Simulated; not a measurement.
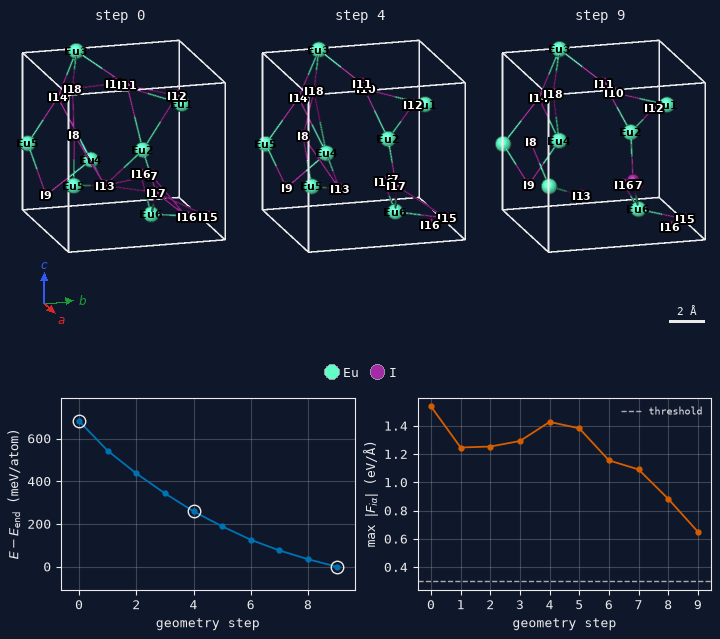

Frames of a relaxation of an amorphous cell of composition EuI$_{2}$ (coarse preliminary run), marked on the history of the run. A ball-and-stick model of the cell of the calculation, seen slightly off an axis.

Method: DFT PBE, scalar-relativistic, plane waves, PAW.

The input:
```yaml
crystal:
  lattice:
    - [9.4088766644, 0.0, 0.0]
    - [0.0, 9.4088766644, 0.0]
    - [0.0, 0.0, 9.4088766644]
  atoms:
    - { symbol: Eu, position: [0.7526848608, 0.796900234, 0.815351903], spin: 7.61 }
    - { symbol: Eu, position: [0.4587518241, 0.6340419023, 0.4544627982], spin: 7.61 }
    - { symbol: Eu, position: [0.0095028285, 0.3413137675, 0.9863104512], spin: 7.61 }
    - { symbol: Eu, position: [0.2984848971, 0.3500800121, 0.3705615388], spin: 7.61 }
    - { symbol: Eu, position: [0.0037054641, 0.0327136645, 0.4209993737], spin: 7.61 }
    - { symbol: Eu, position: [0.4157043412, 0.7002654996, 0.0277770309], spin: 7.61 }
    - { symbol: I, position: [0.9874943063, 0.5342454912, 0.4423969605] }
    - { symbol: I, position: [0.6400466791, 0.142969297, 0.6368123485] }
    - { symbol: I, position: [0.2965891839, 0.0637027706, 0.1683372064] }
    - { symbol: I, position: [0.6667088409, 0.3917636317, 0.9530688947] }
    - { symbol: I, position: [0.2133111566, 0.6054882648, 0.8015136313] }
    - { symbol: I, position: [0.181810367, 0.933456551, 0.7021641025] }
    - { symbol: I, position: [0.7312151002, 0.3117417257, 0.326729118] }
    - { symbol: I, position: [0.00843505, 0.2232290144, 0.7003613295] }
    - { symbol: I, position: [0.6725841329, 0.9889055352, 0.0597340662] }
    - { symbol: I, position: [0.0005682812, 0.7556019592, 0.1655226692] }
    - { symbol: I, position: [0.6749861801, 0.6559872282, 0.2390514996] }
    - { symbol: I, position: [0.3756985503, 0.2091084087, 0.8541021756] }
basis:
  ecutwfc: 420
kpoints:
  mp_grid: { grid: [1, 1, 1] }
hamiltonian:
  xc: pbe
scf:
  occupations: { method: gaussian, width: 0.1 }
  lower_state_search: "off"
  convergence: { dr2_threshold: 0.0001 }
output:
  forces: true
  stress: false
  eigenvalues: true
  populations: true
magnetization:
  spin_polarized: true
relax:
  adjacent_minimum: "off"
  f_tol: 0.3
  max_steps: 10
```

Command:
```bash
dft run input.yaml --threads 8 --pin off --max-ram 14336MiB --backend cpu --events-out ev --progress --plain --runs-dir out
```

Describe the path.

Answer. The relaxation stopped without meeting its thresholds, so the last structure isn't shown to be converged. It used up its limit of 10 steps. The largest move is that of I8, 1.46 Å roughly along [0 −3 −1]. Largest moves by element: I 1.46 Å, Eu 1.43 Å. The lattice vectors keep their values. Among the contacts that change: Eu2–I8 5.365 → 3.593 Å, Eu2–I13 4.149 → 5.912 Å, Eu4–I18 4.794 → 3.096 Å, Eu2–I12 4.490 → 3.055 Å. New bonds form, among them: Eu2–I8 (5.36 → 3.59 Å), Eu4–I12 (5.13 → 3.75 Å), Eu4–I18 (4.79 → 3.10 Å). Bond angles that change, for instance: I8–Eu1–I10 151.2° → 113.0°, Eu3–I9–Eu4 74.1° → 101.9°, I8–Eu1–I16 126.8° → 153.1°. The energy falls by 682 meV per atom in 9 geometry steps. The largest force component goes from 1.5 to 0.65 eV/Å. Cost: 42 s on 8 threads of Intel(R) Xeon(R) 6975P-C (Granite Rapids), on a shared host, peak memory 1.4 GiB. From step 0 to 4: Eu and I atoms move most (0.75 Å), energy −423 meV per atom. From step 4 to 9: Eu4 moves most (0.94 Å), energy −259 meV per atom.

Limits of the set-up: 4f states are treated without a Hubbard U.
